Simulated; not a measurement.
# BFH5Si with multiplicity 2: reaction (atom abstraction by a radical), part 2 of 4

How high is the barrier for the reaction (atom abstraction by a radical)? Relax the two ends, then run a nudged elastic band between them. Meant to form: F2–Si5; to break: B1–F2. The start is a guess near the saddle point, from which both ends are pulled out.

UKS PBE0/6-31G*. Earlier steps stand in the parts before.

## 5. A restrained relaxation towards end B

Springs on the bonds that form and break draw the guess towards this end; the thresholds are loose.

File input.yaml:

```yaml
crystal:
  periodic: [false, false, false]
  atoms:
    - { symbol: B, position_ang: [0.0, 0.0, 0.0] }
    - { symbol: F, position_ang: [0.0, 0.0, 1.57] }
    - { symbol: H, position_ang: [1.0305, 0.0, -0.595] }
    - { symbol: H, position_ang: [-1.0305, 0.0, -0.595] }
    - { symbol: Si, position_ang: [0.0, 0.0, 3.46] }
    - { symbol: H, position_ang: [-0.7436, -1.1581, 3.9474] }
    - { symbol: H, position_ang: [1.3747, -0.0649, 3.9474] }
    - { symbol: H, position_ang: [-0.6311, 1.223, 3.9474] }
magnetization:
  spin_polarized: true
  initial_magnetization: 1
basis:
  gaussian: { orbitals: "6-31G*" }
hamiltonian:
  xc: pbe0
relax:
  f_tol: 0.15
  max_steps: 25
  restrain:
    - { distance: [1, 4], at: 1.59, k: 30.0 }
    - { distance: [0, 1], at: 2.52, k: 30.0 }
```

On the command line:

```bash
$ dft run input.yaml --threads 1 --pin off --max-ram 2048MiB --backend cpu --events-out ev --progress --plain --runs-dir out
```

What it wrote:

```text
Warning: RAYON_NUM_THREADS=1 ignored (pool sized by the plan → 1); use --threads N
The last accepted step is kept in <dir> (removed where the run ends without a failure and the disk answers)
Engine: dft, aarch64-unknown-linux-gnu
Functional definition: PBE0
  parameter a = 0.25
  parameter kappa = 0.804
  parameter beta = 0.06672455060314922
  exchange = (1 - a)*pbe_x(kappa = kappa, mu = beta*pi^2/3) + a*exact_x
  correlation = pbe_c(beta = beta)
645 factors; integrals over basis functions are off by at most 7.1e-4 eV
mean field evaluation 1: about -11340.4683 eV, gradient 1.3e1 eV
mean field evaluation 2: about -11337.9568 eV, gradient 2.6e1 eV
mean field evaluation 4: about -11341.1995 eV, gradient 2.5e0 eV
mean field evaluation 8: about -11341.2687 eV, gradient 7.5e-2 eV
mean field evaluation 16: about -11341.4260 eV, gradient 2.8e-1 eV
mean field evaluation 32: about -11341.4344 eV, gradient 3.6e-4 eV
mean field -11341.43439173 eV, -416.7900263957 hartree, gradient 2.0e-5 eV, S^2 0.754618; 3 other end points of the search recorded, 0 dependent functions left out
the calculation of the forces begins
reference -11341.43442054 eV, -416.7900274545 hartree; 17, 16 occupied and 42, 43 virtual orbitals, 645 factors
relax step   1: F+E_penalty+E_count = -11341.43439173 eV  Δ(F+E_penalty+E_count) = +0.000e0 eV  max|allowed force component| = 1.629e0 eV/Å  E_restraint = 14.88750000 eV  max|allowed force component, restraints' pulls added| = 3.587e1 eV/Å  Δτ_max = 0.0000 Å  (113 SCF iters, accepted)
  distance F 1 - Si 4 = 1.8900 Å
  distance B 0 - F 1 = 1.5700 Å
these checks for a lower state are left out or cut short: starts, cluster_reference, orbital_swaps, neighbouring_geometries, increment
645 factors; integrals over basis functions are off by at most 7.2e-4 eV
mean field -11341.75973278 eV, -416.8019824588 hartree, gradient 1.7e-5 eV, S^2 0.755065; 1 other end points of the search recorded, 0 dependent functions left out
the calculation of the forces begins
reference -11341.75976085 eV, -416.8019834902 hartree; 17, 16 occupied and 42, 43 virtual orbitals, 645 factors
relax step   2: F+E_penalty+E_count = -11341.75973278 eV  Δ(F+E_penalty+E_count) = -3.253e-1 eV  max|allowed force component| = 1.976e0 eV/Å  E_restraint = 5.58249330 eV  max|allowed force component, restraints' pulls added| = 2.368e1 eV/Å  Δτ_max = 0.1939 Å  (52 SCF iters, accepted)
  distance F 1 - Si 4 = 1.7391 Å
  distance B 0 - F 1 = 1.9284 Å
these checks for a lower state are left out or cut short: starts, cluster_reference, orbital_swaps, neighbouring_geometries, increment
645 factors; integrals over basis functions are off by at most 7.2e-4 eV
mean field -11341.88143194 eV, -416.8064548205 hartree, gradient 2.0e-5 eV, S^2 0.753537; 0 other end points of the search recorded, 0 dependent functions left out
the calculation of the forces begins
reference -11341.88145911 eV, -416.8064558189 hartree; 17, 16 occupied and 42, 43 virtual orbitals, 645 factors
relax step   3: F+E_penalty+E_count = -11341.88143194 eV  Δ(F+E_penalty+E_count) = -1.217e-1 eV  max|allowed force component| = 4.057e0 eV/Å  E_restraint = 0.77667768 eV  max|allowed force component, restraints' pulls added| = 6.765e0 eV/Å  Δτ_max = 0.1948 Å  (38 SCF iters, accepted)
  distance F 1 - Si 4 = 1.5314 Å
  distance B 0 - F 1 = 2.3001 Å
these checks for a lower state are left out or cut short: starts, cluster_reference, orbital_swaps, neighbouring_geometries, increment
645 factors; integrals over basis functions are off by at most 7.3e-4 eV
mean field evaluation 64: about -11342.2262 eV, gradient 4.2e-2 eV
mean field -11342.22616904 eV, -416.8191236751 hartree, gradient 9.3e-6 eV, S^2 0.752313; 0 other end points of the search recorded, 0 dependent functions left out
the calculation of the forces begins
reference -11342.22619720 eV, -416.8191247100 hartree; 17, 16 occupied and 42, 43 virtual orbitals, 645 factors
relax step   4: F+E_penalty+E_count = -11342.22616904 eV  Δ(F+E_penalty+E_count) = -3.447e-1 eV  max|allowed force component| = 1.622e0 eV/Å  E_restraint = 0.03955436 eV  max|allowed force component, restraints' pulls added| = 1.393e0 eV/Å  Δτ_max = 0.1945 Å  (37 SCF iters, accepted)
  distance F 1 - Si 4 = 1.5835 Å
  distance B 0 - F 1 = 2.4691 Å
these checks for a lower state are left out or cut short: starts, cluster_reference, orbital_swaps, neighbouring_geometries, increment
645 factors; integrals over basis functions are off by at most 7.3e-4 eV
mean field -11342.33941636 eV, -416.8232854373 hartree, gradient 2.3e-5 eV, S^2 0.751230; 0 other end points of the search recorded, 0 dependent functions left out
the calculation of the forces begins
reference -11342.33944417 eV, -416.8232864595 hartree; 17, 16 occupied and 42, 43 virtual orbitals, 645 factors
relax step   5: F+E_penalty+E_count = -11342.33941636 eV  Δ(F+E_penalty+E_count) = -1.132e-1 eV  max|allowed force component| = 5.693e-1 eV/Å  E_restraint = 0.01445454 eV  max|allowed force component, restraints' pulls added| = 1.058e0 eV/Å  Δτ_max = 0.1738 Å  (32 SCF iters, accepted)
  distance F 1 - Si 4 = 1.6050 Å
  distance B 0 - F 1 = 2.5472 Å
these checks for a lower state are left out or cut short: starts, cluster_reference, orbital_swaps, neighbouring_geometries, increment
645 factors; integrals over basis functions are off by at most 7.2e-4 eV
mean field -11342.35203532 eV, -416.8237491757 hartree, gradient 2.7e-5 eV, S^2 0.751315; 0 other end points of the search recorded, 0 dependent functions left out
the calculation of the forces begins
reference -11342.35206330 eV, -416.8237502038 hartree; 17, 16 occupied and 42, 43 virtual orbitals, 645 factors
relax step   6: F+E_penalty+E_count = -11342.35203532 eV  Δ(F+E_penalty+E_count) = -1.262e-2 eV  max|allowed force component| = 2.706e-1 eV/Å  E_restraint = 0.01277399 eV  max|allowed force component, restraints' pulls added| = 9.782e-1 eV/Å  Δτ_max = 0.1578 Å  (31 SCF iters, accepted)
  distance F 1 - Si 4 = 1.6176 Å
  distance B 0 - F 1 = 2.5106 Å
these checks for a lower state are left out or cut short: starts, cluster_reference, orbital_swaps, neighbouring_geometries, increment
645 factors; integrals over basis functions are off by at most 7.3e-4 eV
mean field -11342.35421612 eV, -416.8238293188 hartree, gradient 8.2e-6 eV, S^2 0.751285; 0 other end points of the search recorded, 0 dependent functions left out
the calculation of the forces begins
reference -11342.35424403 eV, -416.8238303443 hartree; 17, 16 occupied and 42, 43 virtual orbitals, 645 factors
relax step   7: F+E_penalty+E_count = -11342.35421612 eV  Δ(F+E_penalty+E_count) = -2.181e-3 eV  max|allowed force component| = 5.846e-1 eV/Å  E_restraint = 0.00381930 eV  max|allowed force component, restraints' pulls added| = 2.369e-2 eV/Å  Δτ_max = 0.0486 Å  (30 SCF iters, accepted)
  distance F 1 - Si 4 = 1.6057 Å
  distance B 0 - F 1 = 2.5169 Å
645 factors; integrals over basis functions are off by at most 7.3e-4 eV
mean field evaluation 96: about -11342.3534 eV, gradient 2.9e-1 eV
mean field -11342.35421612 eV, -416.8238293188 hartree, gradient 8.2e-6 eV, S^2 0.751285; 1 other end points of the search recorded, 0 dependent functions left out
the calculation of the forces begins
reference -11342.35424403 eV, -416.8238303443 hartree; 17, 16 occupied and 42, 43 virtual orbitals, 645 factors
Total energy: -11342.35424403 eV, -416.8238303443 hartree
Atom 0 at     0.000361     0.358718    -0.552001 Å, force     0.000491    -0.018035     0.110983 eV/Å
Atom 1 at    -0.001160    -0.013001     1.937325 Å, force    -0.000939    -0.003627    -0.584607 eV/Å
Atom 2 at     1.072338    -0.159657    -0.653272 Å, force     0.005638     0.004856    -0.000629 eV/Å
Atom 3 at    -1.071829    -0.159037    -0.653923 Å, force    -0.006020     0.004711    -0.000979 eV/Å
Atom 4 at    -0.000012    -0.006231     3.542969 Å, force    -0.006300     0.000427     0.481036 eV/Å
Atom 5 at    -0.758625    -1.189791     4.022240 Å, force     0.000626     0.004162    -0.002965 eV/Å
Atom 6 at     1.404464    -0.073834     4.019384 Å, force     0.005220     0.004194    -0.000325 eV/Å
Atom 7 at    -0.645536     1.242834     4.019478 Å, force     0.001284     0.003311    -0.002514 eV/Å
Dipole moment:     0.000199    -0.080551     0.410045 e Å
```

Run time: 24 s. Hardware: 1 thread of Arm Neoverse V2, shared host; peak memory 0.15 GiB.

The steps of the relaxation:

| step | energy from step 1 (eV) | largest force component (eV/Å) |
| --- | --- | --- |
| 1 | 0.0000 | 1.6287 |
| 2 | -0.3253 | 1.9756 |
| 3 | -0.4470 | 4.0571 |
| 4 | -0.7918 | 1.6217 |
| 5 | -0.9050 | 0.5693 |
| 6 | -0.9176 | 0.2706 |
| 7 | -0.9198 | 0.5846 |

Step 1 is the start. Energies and forces in the table leave out the springs, which the log lists apart; the run stops on the force with the springs' pull added.

After: Bond lengths: B1–H3 1.195 Å, B1–H4 1.195 Å, F2–Si5 1.606 Å, Si5–H6 1.485 Å, Si5–H7 1.485 Å, Si5–H8 1.485 Å. Angles: H3–B1–H4 127.6°, F2–Si5–H6 108.6°, F2–Si5–H7 108.7°, F2–Si5–H8 108.9°, H6–Si5–H7 110.1°, H6–Si5–H8 110.2°, H7–Si5–H8 110.3°.

Pairs that crossed the distance rule for bonds on the way: moved apart B1–F2.

## 6. End point B

It starts where the restrained run ended.

File input.yaml:

```yaml
crystal:
  periodic: [false, false, false]
  atoms:
    - { symbol: B, position_ang: [0.000361, 0.358718, -0.552001] }
    - { symbol: F, position_ang: [-0.00116, -0.013001, 1.937325] }
    - { symbol: H, position_ang: [1.072338, -0.159657, -0.653272] }
    - { symbol: H, position_ang: [-1.071829, -0.159037, -0.653923] }
    - { symbol: Si, position_ang: [-1.2e-05, -0.006231, 3.542969] }
    - { symbol: H, position_ang: [-0.758625, -1.189791, 4.02224] }
    - { symbol: H, position_ang: [1.404464, -0.073834, 4.019384] }
    - { symbol: H, position_ang: [-0.645536, 1.242834, 4.019478] }
magnetization:
  spin_polarized: true
  initial_magnetization: 1
basis:
  gaussian: { orbitals: "6-31G*" }
hamiltonian:
  xc: pbe0
relax:
  f_tol: 0.03
  max_steps: 50
```

On the command line:

```bash
$ dft run input.yaml --threads 1 --pin off --max-ram 2048MiB --backend cpu --events-out ev --progress --plain --runs-dir out
```

What it wrote, cut to the lines that bear on the results:

```text
Warning: RAYON_NUM_THREADS=1 ignored (pool sized by the plan → 1); use --threads N
[...]
[... 1 set-up line as earlier in the session ...]
[...]
641 factors; integrals over basis functions are off by at most 7.3e-4 eV
[...]
mean field -11342.35422802 eV, -416.8238297560 hartree, gradient 2.5e-5 eV, S^2 0.751285; 0 other end points of the search recorded, 0 dependent functions left out
[...]
reference -11342.35425598 eV, -416.8238307834 hartree; 17, 16 occupied and 42, 43 virtual orbitals, 641 factors
[...]
relax step  15: F+E_penalty+E_count = -11343.36558041 eV  Δ(F+E_penalty+E_count) = -2.287e-1 eV  max|allowed force component| = 1.170e0 eV/Å  Δτ_max = 0.1911 Å  (30 SCF iters, accepted)
[...]
643 factors; integrals over basis functions are off by at most 8.1e-4 eV
mean field -11343.54983755 eV, -416.8677675958 hartree, gradient 2.0e-5 eV, S^2 0.752587; 0 other end points of the search recorded, 0 dependent functions left out
[...]
reference -11343.54986153 eV, -416.8677684768 hartree; 17, 16 occupied and 42, 43 virtual orbitals, 643 factors
```

## 7. The log goes on: end point B relaxed

The log, continued:

```text
relax step  16: F+E_penalty+E_count = -11343.54983755 eV  Δ(F+E_penalty+E_count) = -1.843e-1 eV  max|allowed force component| = 9.045e-1 eV/Å  Δτ_max = 0.1950 Å  (30 SCF iters, accepted)
these checks for a lower state are left out or cut short: starts, cluster_reference, orbital_swaps, neighbouring_geometries, increment
643 factors; integrals over basis functions are off by at most 8.0e-4 eV
mean field evaluation 128: about -11343.6419 eV, gradient 2.6e-5 eV
mean field -11343.64185585 eV, -416.8711492059 hartree, gradient 2.7e-5 eV, S^2 0.752934; 0 other end points of the search recorded, 0 dependent functions left out
the calculation of the forces begins
reference -11343.64187994 eV, -416.8711500913 hartree; 17, 16 occupied and 42, 43 virtual orbitals, 643 factors
relax step  17: F+E_penalty+E_count = -11343.64185585 eV  Δ(F+E_penalty+E_count) = -9.202e-2 eV  max|allowed force component| = 5.780e-1 eV/Å  Δτ_max = 0.2000 Å  (29 SCF iters, accepted)
these checks for a lower state are left out or cut short: starts, cluster_reference, orbital_swaps, neighbouring_geometries, increment
643 factors; integrals over basis functions are off by at most 8.2e-4 eV
mean field -11343.67016116 eV, -416.8721894067 hartree, gradient 1.2e-5 eV, S^2 0.752776; 0 other end points of the search recorded, 0 dependent functions left out
the calculation of the forces begins
reference -11343.67018516 eV, -416.8721902888 hartree; 17, 16 occupied and 42, 43 virtual orbitals, 643 factors
relax step  18: F+E_penalty+E_count = -11343.67016116 eV  Δ(F+E_penalty+E_count) = -2.831e-2 eV  max|allowed force component| = 6.679e-1 eV/Å  Δτ_max = 0.1260 Å  (30 SCF iters, accepted)
these checks for a lower state are left out or cut short: starts, cluster_reference, orbital_swaps, neighbouring_geometries, increment
643 factors; integrals over basis functions are off by at most 8.1e-4 eV
mean field -11343.72333337 eV, -416.8741434494 hartree, gradient 1.5e-5 eV, S^2 0.752719; 0 other end points of the search recorded, 0 dependent functions left out
the calculation of the forces begins
reference -11343.72335726 eV, -416.8741443274 hartree; 17, 16 occupied and 42, 43 virtual orbitals, 643 factors
relax step  19: F+E_penalty+E_count = -11343.72333337 eV  Δ(F+E_penalty+E_count) = -5.317e-2 eV  max|allowed force component| = 4.505e-1 eV/Å  Δτ_max = 0.2000 Å  (29 SCF iters, accepted)
these checks for a lower state are left out or cut short: starts, cluster_reference, orbital_swaps, neighbouring_geometries, increment
643 factors; integrals over basis functions are off by at most 7.7e-4 eV
mean field -11343.76624246 eV, -416.8757203293 hartree, gradient 2.2e-5 eV, S^2 0.752772; 0 other end points of the search recorded, 0 dependent functions left out
the calculation of the forces begins
reference -11343.76626621 eV, -416.8757212022 hartree; 17, 16 occupied and 42, 43 virtual orbitals, 643 factors
relax step  20: F+E_penalty+E_count = -11343.76624246 eV  Δ(F+E_penalty+E_count) = -4.291e-2 eV  max|allowed force component| = 2.203e-1 eV/Å  Δτ_max = 0.1991 Å  (28 SCF iters, accepted)
these checks for a lower state are left out or cut short: starts, cluster_reference, orbital_swaps, neighbouring_geometries, increment
643 factors; integrals over basis functions are off by at most 7.4e-4 eV
mean field -11343.75132169 eV, -416.8751720014 hartree, gradient 2.0e-5 eV, S^2 0.752771; 0 other end points of the search recorded, 0 dependent functions left out
the calculation of the forces begins
reference -11343.75134532 eV, -416.8751728698 hartree; 17, 16 occupied and 42, 43 virtual orbitals, 643 factors
relax step  21: F+E_penalty+E_count = -11343.75132169 eV  Δ(F+E_penalty+E_count) = +1.492e-2 eV  max|allowed force component| = 7.569e-1 eV/Å  Δτ_max = 0.1962 Å  (29 SCF iters, rejected (line search))
these checks for a lower state are left out or cut short: starts, cluster_reference, orbital_swaps, neighbouring_geometries, increment
643 factors; integrals over basis functions are off by at most 7.3e-4 eV
mean field evaluation 160: about -11343.7793 eV, gradient 8.3e-2 eV
mean field -11343.77945341 eV, -416.8762058228 hartree, gradient 7.7e-6 eV, S^2 0.752779; 0 other end points of the search recorded, 0 dependent functions left out
the calculation of the forces begins
reference -11343.77947716 eV, -416.8762066957 hartree; 17, 16 occupied and 42, 43 virtual orbitals, 643 factors
relax step  22: F+E_penalty+E_count = -11343.77945341 eV  Δ(F+E_penalty+E_count) = -1.321e-2 eV  max|allowed force component| = 4.052e-2 eV/Å  Δτ_max = 0.0981 Å  (30 SCF iters, accepted)
these checks for a lower state are left out or cut short: starts, cluster_reference, orbital_swaps, neighbouring_geometries, increment
643 factors; integrals over basis functions are off by at most 7.2e-4 eV
mean field -11343.78023614 eV, -416.8762345876 hartree, gradient 1.0e-5 eV, S^2 0.752738; 0 other end points of the search recorded, 0 dependent functions left out
the calculation of the forces begins
reference -11343.78025972 eV, -416.8762354544 hartree; 17, 16 occupied and 42, 43 virtual orbitals, 643 factors
relax step  23: F+E_penalty+E_count = -11343.78023614 eV  Δ(F+E_penalty+E_count) = -7.827e-4 eV  max|allowed force component| = 2.030e-1 eV/Å  Δτ_max = 0.0986 Å  (29 SCF iters, accepted)
these checks for a lower state are left out or cut short: starts, cluster_reference, orbital_swaps, neighbouring_geometries, increment
643 factors; integrals over basis functions are off by at most 7.3e-4 eV
mean field -11343.78218011 eV, -416.8763060274 hartree, gradient 6.1e-5 eV, S^2 0.752762; 0 other end points of the search recorded, 0 dependent functions left out
the calculation of the forces begins
reference -11343.78220375 eV, -416.8763068960 hartree; 17, 16 occupied and 42, 43 virtual orbitals, 643 factors
relax step  24: F+E_penalty+E_count = -11343.78218011 eV  Δ(F+E_penalty+E_count) = -1.944e-3 eV  max|allowed force component| = 3.090e-2 eV/Å  Δτ_max = 0.0442 Å  (26 SCF iters, accepted)
these checks for a lower state are left out or cut short: starts, cluster_reference, orbital_swaps, neighbouring_geometries, increment
643 factors; integrals over basis functions are off by at most 7.3e-4 eV
mean field -11343.78281037 eV, -416.8763291888 hartree, gradient 1.7e-5 eV, S^2 0.752740; 0 other end points of the search recorded, 0 dependent functions left out
the calculation of the forces begins
reference -11343.78283402 eV, -416.8763300582 hartree; 17, 16 occupied and 42, 43 virtual orbitals, 643 factors
relax step  25: F+E_penalty+E_count = -11343.78281037 eV  Δ(F+E_penalty+E_count) = -6.303e-4 eV  max|allowed force component| = 3.191e-2 eV/Å  Δτ_max = 0.0209 Å  (25 SCF iters, accepted)
these checks for a lower state are left out or cut short: starts, cluster_reference, orbital_swaps, neighbouring_geometries, increment
643 factors; integrals over basis functions are off by at most 7.3e-4 eV
mean field -11343.78284591 eV, -416.8763304952 hartree, gradient 6.4e-6 eV, S^2 0.752747; 0 other end points of the search recorded, 0 dependent functions left out
the calculation of the forces begins
reference -11343.78286957 eV, -416.8763313644 hartree; 17, 16 occupied and 42, 43 virtual orbitals, 643 factors
relax step  26: F+E_penalty+E_count = -11343.78284591 eV  Δ(F+E_penalty+E_count) = -3.555e-5 eV  max|allowed force component| = 2.185e-2 eV/Å  Δτ_max = 0.0093 Å  (26 SCF iters, accepted)
643 factors; integrals over basis functions are off by at most 7.3e-4 eV
mean field evaluation 192: about -11342.4865 eV, gradient 2.0e1 eV
mean field -11343.78284591 eV, -416.8763304952 hartree, gradient 6.4e-6 eV, S^2 0.752747; 1 other end points of the search recorded, 0 dependent functions left out
the calculation of the forces begins
reference -11343.78286957 eV, -416.8763313644 hartree; 17, 16 occupied and 42, 43 virtual orbitals, 643 factors
Total energy: -11343.78286957 eV, -416.8763313644 hartree
Atom 0 at    -0.072349    -0.271172     0.771701 Å, force    -0.004482     0.012083     0.021851 eV/Å
Atom 1 at     0.228548    -1.570772     0.560239 Å, force     0.002612    -0.006440    -0.006145 eV/Å
Atom 2 at     0.820676     0.538249     0.603348 Å, force     0.002377    -0.002826    -0.004342 eV/Å
Atom 3 at    -1.241633     0.047254     0.734515 Å, force     0.000274    -0.002357    -0.004886 eV/Å
Atom 4 at     0.052263     0.223948     2.937437 Å, force    -0.001640     0.000742    -0.005533 eV/Å
Atom 5 at    -0.938461    -0.598167     3.681920 Å, force     0.000463    -0.000604    -0.000061 eV/Å
Atom 6 at     1.435446    -0.038090     3.413600 Å, force     0.000287    -0.000644    -0.000992 eV/Å
Atom 7 at    -0.284489     1.668750     2.979440 Å, force     0.000108     0.000044     0.000108 eV/Å
Dipole moment:    -0.008503     0.219576     0.345999 e Å
```

Wall time 66 s (1 thread of Arm Neoverse V2, shared host); peak memory 0.14 GiB.

The steps of the relaxation:

| step | energy from step 1 (eV) | largest force component (eV/Å) |
| --- | --- | --- |
| 1 | 0.0000 | 0.5846 |
| 2 | -0.0146 | 0.4169 |
| 3 | -0.0342 | 0.1363 |
| 4 | -0.0357 | 0.1299 |
| 5 | -0.0427 | 0.0617 |
| 6 | -0.0603 | 0.1637 |
| 7 | -0.0751 | 0.2412 |
| 8 | -0.1056 | 0.3963 |
| 9 | -0.1379 | 0.6137 |
| 10 | -0.1839 | 0.6640 |
| 11 | -0.2738 | 0.9888 |
| 12 | -0.4115 | 1.0710 |
| 13 | -0.6457 | 0.5071 |
| 14 | -0.7826 | 1.5148 |
| 15 | -1.0114 | 1.1696 |
| 16 | -1.1956 | 0.9045 |
| 17 | -1.2876 | 0.5780 |
| 18 | -1.3159 | 0.6679 |
| 19 | -1.3691 | 0.4505 |
| 20 | -1.4120 | 0.2203 |
| 21x | -1.3971 | 0.7569 |
| 22 | -1.4252 | 0.0405 |
| 23 | -1.4260 | 0.2030 |
| 24 | -1.4280 | 0.0309 |
| 25 | -1.4286 | 0.0319 |
| 26 | -1.4286 | 0.0219 |

Step 1 is the start. 1 step was tried and not accepted (21; marked x where the table lists them).

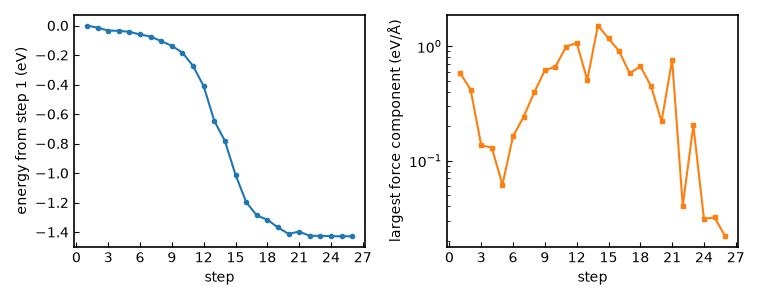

How energy and force went from step to step.

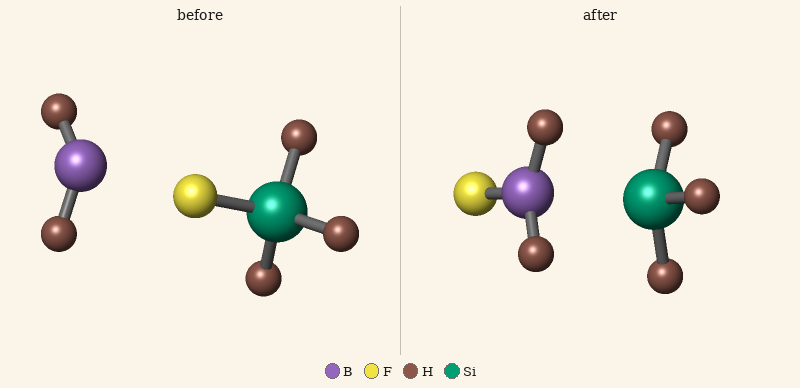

The structure before (left) and after (right), drawn at the same scale.

After: Bond lengths: B1–F2 1.351 Å, B1–H3 1.217 Å, B1–H4 1.212 Å, B1–Si5 2.225 Å, Si5–H6 1.487 Å, Si5–H7 1.486 Å, Si5–H8 1.484 Å. Angles: F2–B1–H3 117.1°, F2–B1–H4 117.6°, F2–B1–Si5 110.7°, H3–B1–H4 121.9°, H3–B1–Si5 86.9°, H4–B1–Si5 91.5°, B1–Si5–H6 109.1°, B1–Si5–H7 109.0°, B1–Si5–H8 103.4°, H6–Si5–H7 111.2°, H6–Si5–H8 111.9°, H7–Si5–H8 111.9°.

Pairs that crossed the distance rule for bonds on the way: came closer B1–F2, B1–Si5; moved apart F2–Si5.

(Continued in part 3 of 4.)
